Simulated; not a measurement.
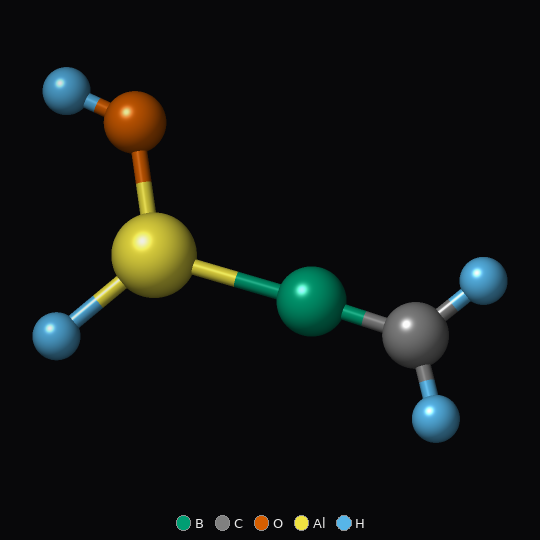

Computed geometry: PBE0-D4/def2-TZVP optimisation. No frequency run is at hand to confirm it as a minimum. Properties computed with RKS PBE0-D4/def2-TZVPP.

Computed properties:

The species is CH4AlBO.
- HOMO energy (Kohn–Sham orbital): −6.73 eV
- LUMO energy (Kohn–Sham orbital): −1.86 eV
- HOMO–LUMO gap: 4.87 eV
- dispersion correction: −10.3 kJ/mol

Cost: the PBE0-D4/def2-TZVPP run behind this (8 atoms in its input) needed 2 s of wall time on 2 threads of Arm Neoverse V2. The host was shared with other jobs. The program was a development build.
